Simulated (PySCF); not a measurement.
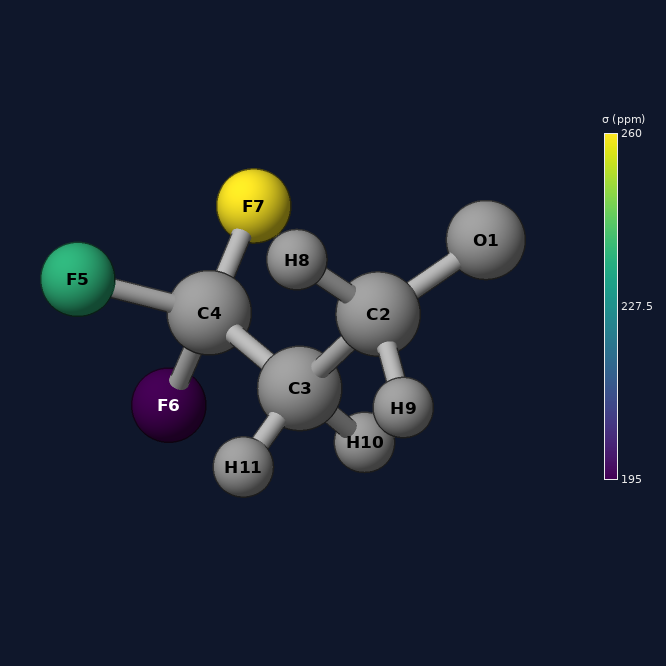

Atoms are coloured by their isotropic NMR shieldings (F only, the others grey). State: charge −1, singlet. Geometry: a frame of a GFN2-xTB molecular-dynamics simulation, not a minimum. Properties computed with GIAO PBE0/pcSseg-1 NMR shielding, non-relativistic, gas phase (PySCF 2.14.0).

List the isotropic NMR shieldings of the F atoms.

```json
{"atom": "F5", "σ (ppm)": "237.2"}
{"atom": "F6", "σ (ppm)": "195.2"}
{"atom": "F7", "σ (ppm)": "259.9"}
```

Cost: the PBE0/pcSseg-1 NMR shielding run behind this (11 atoms in its input) took 29 s (wall time) on one thread (processor not recorded).
